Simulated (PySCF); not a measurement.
# C₂F₆Te₂: NMR shieldings

What do calculations give for the NMR shieldings of C₂F₆Te₂ (`FC(F)(F)[Te][Te]C(F)(F)F`)?

Computed with PySCF 2.14.0 and routines of our own; the level stands in each step. Atoms count from 0.

## 1. The starting structure

10 atoms, charge 0, multiplicity 1; geometry from: GFN2-xTB.

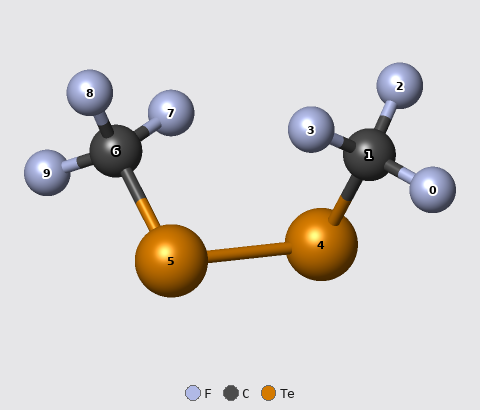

The starting geometry (fluorine light blue, carbon dark grey, tellurium orange).

## 2. Geometry optimisation at PBE0-D3(BJ)/def2-SVP

The job: settings as JSON, then the geometry in Å.

```
{"job": {"xc": "PBE0", "basis": "def2-SVP", "d3": "d3bj", "grid": 1, "maxiter": 30, "shake": 0.01, "kind": "geom"}, "charge": 0, "multiplicity": 1}
F      3.328660    -0.294300     0.081290
C      2.092620     0.253200    -0.129150
F      2.250620     1.528090    -0.490690
F      1.486650     0.246920     1.042930
Te     0.990120    -0.842280    -1.683900
Te    -0.802950    -1.816890     0.041990
C     -2.099340    -0.067920    -0.063490
F     -1.610730     0.873070    -0.897820
F     -2.256330     0.500560     1.155690
F     -3.328870    -0.401380    -0.489270
```

Run with:

```sh
> OMP_NUM_THREADS=1 python heavy_run.py task.json out
```

This one command runs all jobs of the session in turn.

Log:

```text
step   0  E = -1210.17506682  max force = 0.026153
step   1  E = -1210.17937216  max force = 0.009737
step   2  E = -1210.17982998  max force = 0.004010
step   3  E = -1210.17997741  max force = 0.001713
step   4  E = -1210.18007053  max force = 0.006022
step   5  E = -1210.18021753  max force = 0.004226
step   6  E = -1210.18035503  max force = 0.000552
step   7  E = -1210.18068698  max force = 0.002968
step   8  E = -1210.18009085  max force = 0.008604
step   9  E = -1210.18093645  max force = 0.004888
step  10  E = -1210.18105819  max force = 0.002906
step  11  E = -1210.18116569  max force = 0.001040
step  12  E = -1210.18124180  max force = 0.001602
step  13  E = -1210.18140044  max force = 0.000816
step  14  E = -1210.18097325  max force = 0.002916
step  15  E = -1210.18129686  max force = 0.001203
step  16  E = -1210.18143568  max force = 0.000550
step  17  E = -1210.18142857  max force = 0.001444
step  18  E = -1210.18145511  max force = 0.001672
step  19  E = -1210.18150270  max force = 0.000715
step  20  E = -1210.18155839  max force = 0.001005
step  21  E = -1210.18164885  max force = 0.002943
step  22  E = -1210.18179806  max force = 0.003715
step  23  E = -1210.18192823  max force = 0.001670
step  24  E = -1210.18212412  max force = 0.002097
step  25  E = -1210.18217896  max force = 0.008019
step  26  E = -1210.18241438  max force = 0.004888
step  27  E = -1210.18257398  max force = 0.000812
step  28  E = -1210.18268129  max force = 0.000917
step  29  E = -1210.18288355  max force = 0.001176
step  30  E = -1210.18293951  max force = 0.000868
optimisation not converged
```

Wall time 8.2 min (1 thread of Arm Neoverse V2, shared host); peak memory 0.73 GiB.

Step by step: (the energy doesn't fall at every step)

```csv
step,energy from step 0 (eV),largest force component (eV/Å)
0,0.0000,1.3448
1,-0.1172,0.5007
2,-0.1296,0.2062
3,-0.1336,0.0881
4,-0.1362,0.3097
5,-0.1402,0.2173
6,-0.1439,0.0284
7,-0.1529,0.1526
8,-0.1367,0.4424
9,-0.1597,0.2514
10,-0.1630,0.1494
11,-0.1660,0.0535
12,-0.1680,0.0824
13,-0.1723,0.0420
14,-0.1607,0.1499
15,-0.1695,0.0619
16,-0.1733,0.0283
17,-0.1731,0.0743
18,-0.1738,0.0860
19,-0.1751,0.0368
20,-0.1766,0.0517
21,-0.1791,0.1513
22,-0.1832,0.1910
23,-0.1867,0.0859
24,-0.1920,0.1078
25,-0.1935,0.4124
26,-0.1999,0.2514
27,-0.2043,0.0418
28,-0.2072,0.0472
29,-0.2127,0.0605
30,-0.2142,0.0446
```

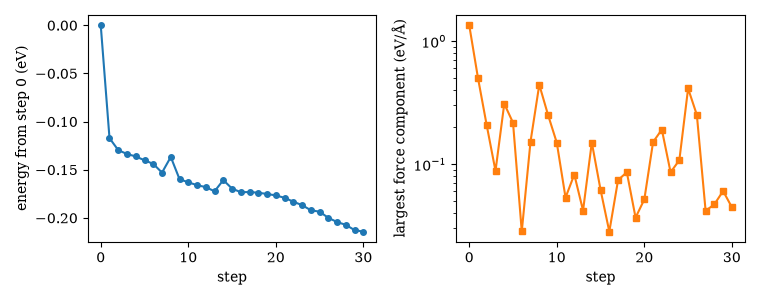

Energy and largest force along the relaxation.

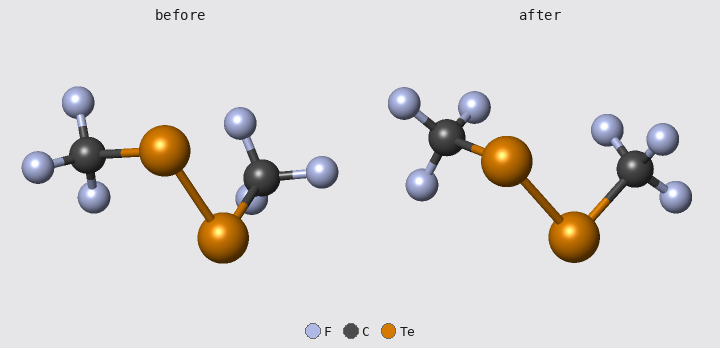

The geometry before (left) and after (right).

Distances of close pairs at the start and the end, largest changes first:

```csv
bond,before (Å),after (Å),change (Å)
F0–C1,1.368,1.325,-0.043
C6–F8,1.354,1.323,-0.031
C6–F7,1.349,1.324,-0.025
Te5–C6,2.180,2.203,+0.023
C6–F9,1.343,1.333,-0.010
Te4–Te5,2.673,2.680,+0.008
C1–Te4,2.198,2.203,+0.005
C1–F3,1.319,1.323,+0.004
```

The next job starts from the end point, and lists it.

The optimisation stopped before it met its thresholds, so this geometry is not quite a stationary point, and what follows inherits that.

```csv
at the end point,value
"rotational constants (GHz, main isotopes)","0.822, 0.363, 0.336"
dipole moment (D),1.60
```

## 3. NMR shieldings: PBE/pcSseg-1 Te:us-x2c-TZVPall-2c, spin–orbit

The job: settings as JSON, then the geometry in Å.

```
{"job": {"kind": "hnmr", "xc": "PBE", "basis": {"default": "pcSseg-1", "Te": "us-x2c-TZVPall-2c"}, "rel": "so"}, "charge": 0, "multiplicity": 1}
F      2.430706    -1.361395     0.397779
C      2.161198    -0.221302    -0.220837
F      3.298161     0.275711    -0.706060
F      1.679948     0.625929     0.674846
Te     0.786575    -0.490729    -1.921706
Te    -1.215371    -1.543969    -0.484065
C     -2.114213     0.379247     0.104201
F     -2.394628     1.143229    -0.940299
F     -1.332681     1.070902     0.918006
F     -3.249243     0.101597     0.745723
```

Method: PBE/pcSseg-1 Te:us-x2c-TZVPall-2c GIAO NMR shielding, X2C with spin-orbit coupling, screened-nuclear two-electron part, Gaussian nuclei, gas phase.

Log:

```text
spin-free SCF
coarse grid: 58216 points
cycle   1  E = -14261.6342660358  dE =  1.078e+00  |g| = 1.236e+00  |ddm| = 2.147e+01
cycle   2  E = -14260.8384954337  dE =  7.958e-01  |g| = 2.567e+00  |ddm| = 1.849e+00
cycle   3  E = -14261.8572261431  dE = -1.019e+00  |g| = 1.863e-01  |ddm| = 1.395e+00
cycle   4  E = -14261.8574487847  dE = -2.226e-04  |g| = 1.774e-01  |ddm| = 3.628e-01
cycle   5  E = -14261.8643829400  dE = -6.934e-03  |g| = 2.805e-02  |ddm| = 2.129e-01
cycle   6  E = -14261.8645249332  dE = -1.420e-04  |g| = 8.886e-03  |ddm| = 3.437e-02
cycle   7  E = -14261.8645340871  dE = -9.154e-06  |g| = 2.148e-03  |ddm| = 6.006e-03
final grid: 120128 points
cycle   8  E = -14261.8592496671  dE = -1.918e-06  |g| = 4.731e-03  |ddm| = 4.664e-03
cycle   9  E = -14261.8592437998  dE =  5.867e-06  |g| = 7.327e-03  |ddm| = 6.475e-03
cycle  10  E = -14261.8592514289  dE = -7.629e-06  |g| = 1.271e-03  |ddm| = 4.692e-03
cycle  11  E = -14261.8592516266  dE = -1.977e-07  |g| = 5.730e-04  |ddm| = 1.085e-03
cycle  12  E = -14261.8592516625  dE = -3.581e-08  |g| = 1.337e-04  |ddm| = 5.813e-04
cycle  13  E = -14261.8592516667  dE = -4.266e-09  |g| = 1.376e-05  |ddm| = 1.697e-04
converged SCF energy = -14261.8592516667
two-component SCF
cycle   1  E = -14260.2011717874  dE = -1.426e+04  |FDS-SDF| = 7.529e+01
cycle   2  E = -14264.0175785684  dE = -3.816e+00  |FDS-SDF| = 1.177e-01
cycle   3  E = -14264.0175890628  dE = -1.049e-05  |FDS-SDF| = 2.113e-02
cycle   4  E = -14264.0175860825  dE =  2.980e-06  |FDS-SDF| = 1.399e-02
cycle   5  E = -14264.0175999169  dE = -1.383e-05  |FDS-SDF| = 4.876e-03
cycle   6  E = -14264.0176036144  dE = -3.697e-06  |FDS-SDF| = 9.421e-04
cycle   7  E = -14264.0176037225  dE = -1.081e-07  |FDS-SDF| = 3.931e-04
cycle   8  E = -14264.0176037591  dE = -3.657e-08  |FDS-SDF| = 3.975e-05
cycle   9  E = -14264.0176037592  dE = -1.201e-10  |FDS-SDF| = 1.162e-05
converged, E = -14264.0176037592

Field gradients (au) and densities at the nuclei (bohr^-3)
atom        Vxx        Vyy        Vzz        centre      nuclear mean
  0 F     -1.3363    -1.4530     2.7893        407.157        407.156
  1 C      0.1601     0.1799    -0.3401        114.302        114.302
  2 F     -1.3590    -1.4164     2.7754        407.155        407.154
  3 F     -1.3436    -1.4473     2.7910        407.163        407.162
  4 Te     3.1613     6.8419   -10.0032     208579.509     206806.990
  5 Te     3.1531     6.8491   -10.0022     208579.505     206806.986
  6 C      0.1599     0.1803    -0.3403        114.302        114.302
  7 F     -1.3305    -1.4553     2.7858        407.157        407.156
  8 F     -1.3487    -1.4443     2.7930        407.162        407.161
  9 F     -1.3572    -1.4189     2.7761        407.156        407.155
without picture change
  4 Te                         -10.8913                    436921.211
  5 Te                         -10.8901                    436921.202

Core orbital energies (eV)
atom   shell        mean    spread
  4 Te 1s       -31564.452   0.000
  4 Te 2s        -4840.837   0.000
  4 Te 3s         -963.708   0.000
  4 Te 4s         -164.314   0.000
  4 Te 5s          -16.584   0.000
  4 Te 2p1/2     -4534.705   0.000
  4 Te 2p3/2     -4261.900   0.037
  4 Te 3p1/2      -838.120   0.000
  4 Te 3p3/2      -787.131   0.091
  4 Te 4p1/2      -121.211   0.000
  4 Te 4p3/2      -111.507   0.212
  4 Te 3d3/2      -565.718   0.084
  4 Te 3d5/2      -555.222   0.110
  4 Te 4d3/2       -42.729   0.258
  4 Te 4d5/2       -41.271   0.333
  5 Te 1s       -31564.450   0.000
  5 Te 2s        -4840.835   0.000
  5 Te 3s         -963.707   0.000
  5 Te 4s         -164.312   0.000
  5 Te 5s          -16.584   0.000
  5 Te 2p1/2     -4534.704   0.000
  5 Te 2p3/2     -4261.898   0.037
  5 Te 3p1/2      -838.118   0.000
  5 Te 3p3/2      -787.130   0.091
  5 Te 4p1/2      -121.209   0.000
  5 Te 4p3/2      -111.505   0.212
  5 Te 3d3/2      -565.716   0.084
  5 Te 3d5/2      -555.220   0.110
  5 Te 4d3/2       -42.728   0.258
  5 Te 4d5/2       -41.270   0.333

vertical triplet (scalar unrestricted SCF): 2.691 eV

Shielding tensors (ppm)
atom      isotropic    diamagn.    paramagn.     s11        s22        s33       span
  0 F       185.80      472.63     -286.83     114.43     160.90     282.08     167.65
  1 C        77.19      241.44     -164.25      34.87      86.94     109.76      74.89
  2 F       202.26      468.69     -266.43     120.80     190.28     295.71     174.91
  3 F       181.44      477.86     -296.42     117.91     150.33     276.08     158.17
  4 Te     3075.49     4975.07    -1899.58    1604.95    3677.51    3944.02    2339.07
  5 Te     3080.80     4975.24    -1894.44    1627.43    3673.81    3941.14    2313.71
  6 C        77.33      241.80     -164.47      34.97      87.11     109.91      74.94
  7 F       185.86      472.41     -286.55     112.41     163.53     281.63     169.22
  8 F       182.15      477.50     -295.35     120.92     148.50     277.02     156.10
  9 F       201.94      468.96     -267.02     119.75     189.78     296.29     176.53
```

Run time: 3.1 min. Hardware: 1 thread of Arm Neoverse V2, shared host; peak memory 1.8 GiB.

From this job:

```csv
quantity,value
energy from spin-orbit coupling,-2.1584 Eh
```

## 4. NMR shieldings: PBE/pcSseg-1 Te:us-x2c-TZVPall-2c, spin-free

The job, as its differences from that of step 3:

```diff
@@ -1,2 +1,2 @@
-{"job": {"kind": "hnmr", "xc": "PBE", "basis": {"default": "pcSseg-1", "Te": "us-x2c-TZVPall-2c"}, "rel": "so"}, "charge": 0, "multiplicity": 1}
+{"job": {"kind": "hnmr", "xc": "PBE", "basis": {"default": "pcSseg-1", "Te": "us-x2c-TZVPall-2c"}, "rel": "sf"}, "charge": 0, "multiplicity": 1}
 F      2.430706    -1.361395     0.397779
```

Level: PBE/pcSseg-1 Te:us-x2c-TZVPall-2c GIAO NMR shielding, spin-free X2C, Gaussian nuclei, gas phase.

Log:

```text
spin-free SCF
coarse grid: 58216 points
cycle   1  E = -14261.6342660358  dE =  1.078e+00  |g| = 1.236e+00  |ddm| = 2.147e+01
cycle   2  E = -14260.8384954337  dE =  7.958e-01  |g| = 2.567e+00  |ddm| = 1.849e+00
cycle   3  E = -14261.8572261431  dE = -1.019e+00  |g| = 1.863e-01  |ddm| = 1.395e+00
cycle   4  E = -14261.8574487847  dE = -2.226e-04  |g| = 1.774e-01  |ddm| = 3.628e-01
cycle   5  E = -14261.8643829400  dE = -6.934e-03  |g| = 2.805e-02  |ddm| = 2.129e-01
cycle   6  E = -14261.8645249332  dE = -1.420e-04  |g| = 8.886e-03  |ddm| = 3.437e-02
cycle   7  E = -14261.8645340871  dE = -9.154e-06  |g| = 2.148e-03  |ddm| = 6.006e-03
final grid: 120128 points
cycle   8  E = -14261.8592496671  dE = -1.918e-06  |g| = 4.731e-03  |ddm| = 4.664e-03
cycle   9  E = -14261.8592437998  dE =  5.867e-06  |g| = 7.327e-03  |ddm| = 6.475e-03
cycle  10  E = -14261.8592514289  dE = -7.629e-06  |g| = 1.271e-03  |ddm| = 4.692e-03
cycle  11  E = -14261.8592516266  dE = -1.977e-07  |g| = 5.730e-04  |ddm| = 1.085e-03
cycle  12  E = -14261.8592516625  dE = -3.581e-08  |g| = 1.337e-04  |ddm| = 5.813e-04
cycle  13  E = -14261.8592516667  dE = -4.266e-09  |g| = 1.376e-05  |ddm| = 1.697e-04
converged SCF energy = -14261.8592516667
check of the scalar solution
cycle   1  E = -14261.8592516668  dE = -1.426e+04  |FDS-SDF| = 8.371e+00
cycle   2  E = -14261.8625237655  dE = -3.272e-03  |FDS-SDF| = 5.010e-03
cycle   3  E = -14261.8625237663  dE = -8.422e-10  |FDS-SDF| = 2.255e-04
cycle   4  E = -14261.8625237618  dE =  4.537e-09  |FDS-SDF| = 2.289e-04
cycle   5  E = -14261.8625237659  dE = -4.176e-09  |FDS-SDF| = 1.017e-04
cycle   6  E = -14261.8625237684  dE = -2.487e-09  |FDS-SDF| = 1.433e-05
converged, E = -14261.8625237684

Field gradients (au) and densities at the nuclei (bohr^-3)
atom        Vxx        Vyy        Vzz        centre      nuclear mean
  0 F     -1.3376    -1.4548     2.7924        407.158        407.157
  1 C      0.1579     0.1781    -0.3360        114.299        114.299
  2 F     -1.3587    -1.4187     2.7774        407.156        407.155
  3 F     -1.3447    -1.4491     2.7938        407.164        407.163
  4 Te     3.1752     6.9413   -10.1165     208437.224     206664.706
  5 Te     3.1671     6.9481   -10.1152     208437.220     206664.703
  6 C      0.1577     0.1785    -0.3362        114.299        114.299
  7 F     -1.3318    -1.4571     2.7889        407.157        407.156
  8 F     -1.3497    -1.4460     2.7957        407.163        407.162
  9 F     -1.3569    -1.4211     2.7781        407.157        407.156
without picture change
  4 Te                         -11.0282                    436938.620
  5 Te                         -11.0268                    436938.612

Core orbital energies (eV)
atom   shell        mean    spread
  4 Te 1s       -31566.403   0.000
  4 Te 2s        -4841.229   0.000
  4 Te 3s         -963.821   0.000
  4 Te 4s         -164.361   0.000
  4 Te 5s          -16.602   0.000
  4 Te 2p        -4349.323   0.060
  4 Te 3p         -803.535   0.151
  4 Te 4p         -114.647   0.351
  4 Te 3d         -559.485   0.122
  4 Te 4d          -41.889   0.378
  5 Te 1s       -31566.401   0.000
  5 Te 2s        -4841.227   0.000
  5 Te 3s         -963.819   0.000
  5 Te 4s         -164.359   0.000
  5 Te 5s          -16.602   0.000
  5 Te 2p        -4349.321   0.060
  5 Te 3p         -803.533   0.151
  5 Te 4p         -114.646   0.351
  5 Te 3d         -559.483   0.122
  5 Te 4d          -41.887   0.378

Shielding tensors (ppm)
atom      isotropic    diamagn.    paramagn.     s11        s22        s33       span
  0 F       185.89      472.68     -286.79     110.98     157.19     289.51     178.53
  1 C        29.46      241.21     -211.74      14.21      27.28      46.90      32.68
  2 F       199.05      468.74     -269.69     124.10     180.63     292.42     168.32
  3 F       181.37      477.81     -296.44     114.52     145.96     283.63     169.11
  4 Te     1841.04     5417.84    -3576.80     965.39    1705.41    2852.31    1886.91
  5 Te     1845.22     5417.89    -3572.67     986.97    1701.89    2846.82    1859.85
  6 C        29.61      241.55     -211.95      14.25      27.62      46.96      32.71
  7 F       186.16      472.46     -286.31     109.04     160.52     288.91     179.87
  8 F       181.82      477.43     -295.61     117.42     143.40     284.65     167.23
  9 F       198.70      469.01     -270.31     122.96     180.24     292.90     169.94
```

Wall time 57 s (1 thread of Arm Neoverse V2, shared host); peak memory 1.3 GiB.

## 5. Shieldings side by side

```csv
run,Te5,Te4,C1,C6,F9,F2,F8,time
"step 3, PBE/pcSseg-1 Te:us-x2c-TZVPall-2c, spin–orbit",3080.8,3075.5,77.2,77.3,201.9,202.3,182.1,3.1 min
"step 4, PBE/pcSseg-1 Te:us-x2c-TZVPall-2c, spin-free",1845.2,1841.0,29.5,29.6,198.7,199.0,181.8,57 s
```

## 6. Summary of results

| quantity | value |
| --- | --- |
| rotational constants (main isotopes) | 0.82, 0.36, 0.34 GHz |
| energy from spin-orbit coupling (step 3, PBE/pcSseg-1 Te:us-x2c-TZVPall-2c, spin–orbit) | -2.1584 Eh |
| shieldings (step 3, PBE/pcSseg-1 Te:us-x2c-TZVPall-2c, spin–orbit) | F0 185.8, C1 77.2, F2 202.3, F3 181.4, Te4 3075.5, Te5 3080.8, C6 77.3, F7 185.9, F8 182.1, F9 201.9 ppm |
| shieldings (step 4, PBE/pcSseg-1 Te:us-x2c-TZVPall-2c, spin-free) | F0 185.9, C1 29.5, F2 199.0, F3 181.4, Te4 1841.0, Te5 1845.2, C6 29.6, F7 186.2, F8 181.8, F9 198.7 ppm |

In words: Relaxing lowered the energy by 0.214 eV in 30 steps; the close pair that moved most is F0–C1, from 1.368 to 1.325 Å. No frequency check was run at this level, so the end point may be a saddle. A contracted two-component basis is stiff near heavy nuclei, so the absolute shieldings of the heavy atoms from it are rough. Te5 (with its equivalent atoms) moves most between the runs, by 1236 ppm; the labels say what changes from run to run.
